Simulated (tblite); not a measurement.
**SnNH3F2 (SMILES [NH2][SnH]([F])[F]): GFN2-xTB**

What is the electronic atomisation energy of SnNH3F2 at GFN2-xTB? 

Program for the calculation: tblite 0.8.0.

15 further runs of the same task are left out: 15 set aside as unsound or not needed.

**1. The molecule**

SnNH3F2 has 7 atoms, charge 0, and is taken as a singlet. As SMILES, `[NH2][SnH]([F])[F]`. Geometry: optimised at GFN2-xTB. This is one conformer, not always the lowest.

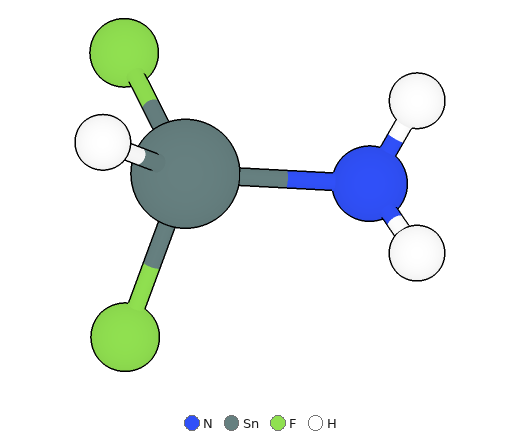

Viewed from a chosen angle; nitrogen blue, tin teal, fluorine green, hydrogen white.

**2. The harmonic vibrations at GFN2-xTB**

File geom.xyz:

```xyz
7

N     -0.895921     0.929075     0.062259
Sn     0.499767    -0.491388    -0.053803
F      0.883443    -0.826670     1.797064
F     -0.515447    -1.994678    -0.682675
H     -0.571327     1.790226     0.487274
H     -1.326417     1.153162    -0.827754
H      1.987402    -0.627727    -0.828064
```

File run.py:

```python
# GFN2-xTB harmonic vibrations
import json
import numpy as np
from tblite.interface import Calculator
from tblite.interface import symbols_to_numbers
from ase.data import atomic_masses

symbols = list(map(str, np.loadtxt("geom.xyz", skiprows=2, usecols=0, dtype=str, ndmin=1)))
numbers = np.array(symbols_to_numbers(symbols))
positions = np.loadtxt("geom.xyz", skiprows=2, usecols=(1, 2, 3), ndmin=2) / 0.5291772

calc = Calculator("GFN2-xTB", numbers, positions, charge=0, uhf=0)
calc.set("verbosity", 0)
calc.set("accuracy", 0.01)
res = calc.singlepoint()
h = 0.005  # bohr
n = positions.size
H, D = np.zeros((n, n)), np.zeros((n, 3))
for a in range(n):
    g, d = [], []
    for sign in (1, -1):
        x = positions.ravel().copy()
        x[a] += sign * h
        calc.update(x.reshape(-1, 3))
        y = calc.singlepoint()
        g.append(y.get('gradient').ravel())
        d.append(y.get('dipole'))
    H[a], D[a] = (g[0] - g[1]) / (2 * h), (d[0] - d[1]) / (2 * h)
mass = np.repeat(atomic_masses[numbers], 3)
H = (H + H.T) / 2 / np.sqrt(np.outer(mass, mass))
# project out translations and rotations
com = positions - atomic_masses[numbers] @ positions / atomic_masses[numbers].sum()
T = [np.tile(v, len(numbers)) for v in np.eye(3)] + [np.cross(com, v).ravel() for v in np.eye(3)]
U, sv, _ = np.linalg.svd((np.array(T) * np.sqrt(mass)).T)
Q = U[:, (sv > 1e-3 * sv.max()).sum():]
w, V = np.linalg.eigh(Q.T @ H @ Q)
freq = np.sign(w) * np.sqrt(np.abs(w)) * 5140.487
inten = (((Q @ V).T / np.sqrt(mass)) @ D) ** 2
inten = inten.sum(axis=1) * 974.88
print(f"E = {res.get('energy'):.8f} Eh, max gradient {np.abs(res.get('gradient')).max():.2e} Eh/bohr")
print("mode   frequency/cm^-1   IR/(km/mol)")
for i, (v, s) in enumerate(zip(freq, inten), 1):
    print(f"{i:4d} {v:14.2f} {s:14.3f}")
zpe = freq[freq > 0].sum() / 2 / 219474.63
print(f"imaginary modes: {(freq < -10).sum()}, zero-point energy {zpe:.6f} Eh = {zpe * 2625.4996:.4f} kJ/mol")
out = {k: np.asarray(res.get(k)).tolist() for k in ("energy", "gradient", "charges", "dipole", "orbital-energies", "orbital-occupations")}
out.update(symbols=symbols, positions=(positions * 0.529177210903).tolist(), frequencies=freq.tolist(), intensities=inten.tolist(), zpe=zpe)
json.dump(out, open("results.json", "w"))
```

The run is started by

```bash
$ python run.py
```

Output:

```text
E = -16.03621282 Eh, max gradient 1.58e-05 Eh/bohr
mode   frequency/cm^-1   IR/(km/mol)
   1          78.21         21.028
   2         110.67         12.049
   3         148.44         20.515
   4         159.68         20.620
   5         374.54         89.046
   6         430.25          1.793
   7         433.89         44.286
   8         444.64        178.239
   9         516.11        114.689
  10         688.90        135.133
  11         769.78         41.774
  12        1428.07         34.001
  13        1530.25        499.590
  14        3375.25         13.220
  15        3411.16          0.819
imaginary modes: 0, zero-point energy 0.031666 Eh = 83.1395 kJ/mol
```

It took 0.47 s on 1 thread of Intel Xeon at 2.70GHz, shared host.

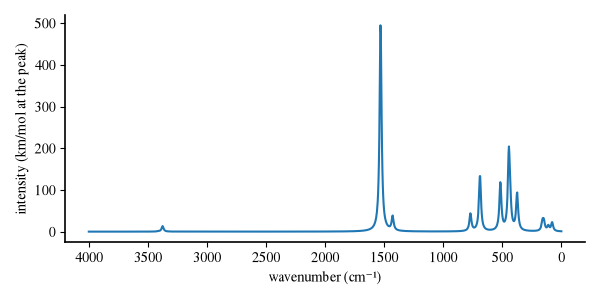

Harmonic infrared spectrum, unscaled, lines broadened by 10 cm⁻¹.

**3. The F atom: a single-point energy at GFN2-xTB**

File start.xyz:

```xyz
1
start geometry
F      0.000000     0.000000     0.000000
```

File job.py:

```python
import json
import numpy as np
from tblite.interface import Calculator
from tblite.interface import symbols_to_numbers

symbols = list(map(str, np.loadtxt("start.xyz", skiprows=2, usecols=0, dtype=str, ndmin=1)))
numbers = np.array(symbols_to_numbers(symbols))
positions = np.loadtxt("start.xyz", skiprows=2, usecols=(1, 2, 3), ndmin=2) / 0.52917721

calculator = Calculator("GFN2-xTB", numbers, positions, charge=0, uhf=1)
calculator.set("verbosity", 0)
calculator.set("accuracy", 0.1)
calculator.add("spin-polarization", 1.0)
result = calculator.singlepoint()

print(f"Total energy: {result.get('energy') * 27.211386:.8f} eV")
eps = np.atleast_2d(result.get("orbital-energies")) * 27.211386
occ = np.atleast_2d(result.get("orbital-occupations"))
filled = occ.sum(axis=0) if eps.shape[0] == 1 else occ[0]
homo = np.nonzero(filled > 0.5)[0].max()
print(f"HOMO {eps[0, homo]:.4f} eV")
if homo + 1 < eps.shape[1]:
    print(f"LUMO {eps[0, homo + 1]:.4f} eV, gap {eps[0, homo + 1] - eps[0, homo]:.4f} eV")
mu = result.get("dipole") * 2.541746
print(f"Dipole moment: {np.linalg.norm(mu):.4f} D, components " + " ".join(f"{c:.4f}" for c in mu))
q = result.get("charges")
print("Charges:", " ".join(f"{s}{i + 1}={c:+.4f}" for i, (s, c) in enumerate(zip(symbols, q))))
out = {k: np.asarray(result.get(k)).tolist() for k in ("energy", "gradient", "charges", "dipole", "orbital-energies", "orbital-occupations")}
out.update(symbols=symbols, positions=(positions * 0.529177210903).tolist())
json.dump(out, open("results.json", "w"))
```

Run the same way, it converges to -4.63430 Eh (log not shown).

**4. The H atom: the energy at GFN2-xTB**

File geom.xyz:

```xyz
1

H      0.000000     0.000000     0.000000
```

File run.py:

```python
"""GFN2-xTB single point with ASE"""
import json
import numpy as np
from ase.io import read
from tblite.ase import TBLite
from ase.units import kJ, mol as mol_
from ase.units import Debye

system = read("geom.xyz")
start = system.get_positions()

system.calc = TBLite(
    method="GFN2-xTB",
    multiplicity=2,
    accuracy=0.1,
    spin_polarization=1.0,
    verbosity=0,
)
print(f"Potential energy: {system.get_potential_energy() / (kJ / mol_):.6f} kJ/mol")
print(f"Dipole: {np.linalg.norm(system.get_dipole_moment()) / Debye:.4f} D")
print("Charges:", np.round(system.get_charges(), 4))
json.dump(dict(energy=system.get_potential_energy(), forces=system.get_forces().tolist(), dipole=system.get_dipole_moment().tolist(), charges=system.get_charges().tolist(),
               symbols=system.get_chemical_symbols(), start=start.tolist(), final=system.positions.tolist()), open("results.json", "w"))
```

Run the same way, it converges to -0.42930 Eh (log not shown).

**5. The N atom: a single-point energy at GFN2-xTB**

File script.py:

```python
import json
import numpy as np
from ase import Atoms
from ase.units import Bohr
from tblite.ase import TBLite
from ase.units import kJ, mol as mol_
from ase.units import Debye

system = Atoms(["N"], positions=Bohr * np.array([
    [0.000000, 0.000000, 0.000000],
]))
start = system.get_positions()

system.calc = TBLite(
    method="GFN2-xTB",
    multiplicity=4,
    accuracy=0.1,
    spin_polarization=1.0,
)
print(f"Potential energy: {system.get_potential_energy() / (kJ / mol_):.6f} kJ/mol")
print(f"Dipole: {np.linalg.norm(system.get_dipole_moment()) / Debye:.4f} D")
print("Charges:", np.round(system.get_charges(), 4))
json.dump(dict(energy=system.get_potential_energy(), forces=system.get_forces().tolist(), dipole=system.get_dipole_moment().tolist(), charges=system.get_charges().tolist(),
               symbols=system.get_chemical_symbols(), start=start.tolist(), final=system.positions.tolist()), open("results.json", "w"))
```

Run the same way, it converges to -2.72035 Eh (log not shown).

**6. The Sn atom: a single-point energy at GFN2-xTB**

File input.xyz:

```xyz
1

Sn     0.000000     0.000000     0.000000
```

File job.py:

```python
# GFN2-xTB single point with ASE
import json
import numpy as np
from ase.io import read
from tblite.ase import TBLite
from ase.units import kJ, mol as mol_
from ase.units import Debye

atoms = read("input.xyz")
start = atoms.get_positions()

atoms.calc = TBLite(
    method="GFN2-xTB",
    multiplicity=3,
    accuracy=0.1,
    spin_polarization=1.0,
    verbosity=0,
)
print(f"Energy: {atoms.get_potential_energy() / (kJ / mol_):.6f} kJ/mol")
print(f"Dipole: {np.linalg.norm(atoms.get_dipole_moment()) / Debye:.4f} D")
print("Charges:", np.round(atoms.get_charges(), 4))
json.dump(dict(energy=atoms.get_potential_energy(), forces=atoms.get_forces().tolist(), dipole=atoms.get_dipole_moment().tolist(), charges=atoms.get_charges().tolist(),
               symbols=atoms.get_chemical_symbols(), start=start.tolist(), final=atoms.positions.tolist()), open("results.json", "w"))
```

Run the same way, it converges to -2.03443 Eh (log not shown).

**7. Summary of results**

Level: GFN2-xTB.

| quantity | value |
| --- | --- |
| molecule: total energy | -16.03621 Eh |
| molecule: dipole moment | 6.17 D |
| molecule: HOMO energy | -12.06 eV |
| molecule: LUMO energy | -7.83 eV |
| molecule: HOMO–LUMO gap | 4.23 eV |
| molecule: largest force on an atom | 0.001 eV/Å |
| molecule: lowest harmonic wavenumber | 78 cm⁻¹ |
| molecule: highest harmonic wavenumber | 3411 cm⁻¹ |
| molecule: zero-point energy | 83.1 kJ/mol |
| F atom: total energy | -4.63430 Eh |
| F atom: dipole moment | 0.00 D |
| F atom: HOMO energy (as the program lists it) | -16.56 eV |
| F atom: largest force on an atom | 0.000 eV/Å |
| H atom: total energy | -0.42930 Eh |
| H atom: dipole moment | 0.00 D |
| H atom: largest force on an atom | 0.000 eV/Å |
| N atom: total energy | -2.72035 Eh |
| N atom: dipole moment | 0.00 D |
| N atom: largest force on an atom | 0.000 eV/Å |
| Sn atom: total energy | -2.03443 Eh |
| Sn atom: dipole moment | 0.00 D |
| Sn atom: largest force on an atom | 0.000 eV/Å |
| electronic atomisation energy | 19.727 eV |

What this shows: Taking the molecule apart into free atoms costs 19.73 eV (1903 kJ/mol), before zero-point energy and without spin-orbit coupling. Tight-binding and semi-empirical models aren't fitted to free atoms, so this value can be far from the true one. All 15 modes (molecule) are real, so the shape is a minimum at this level.
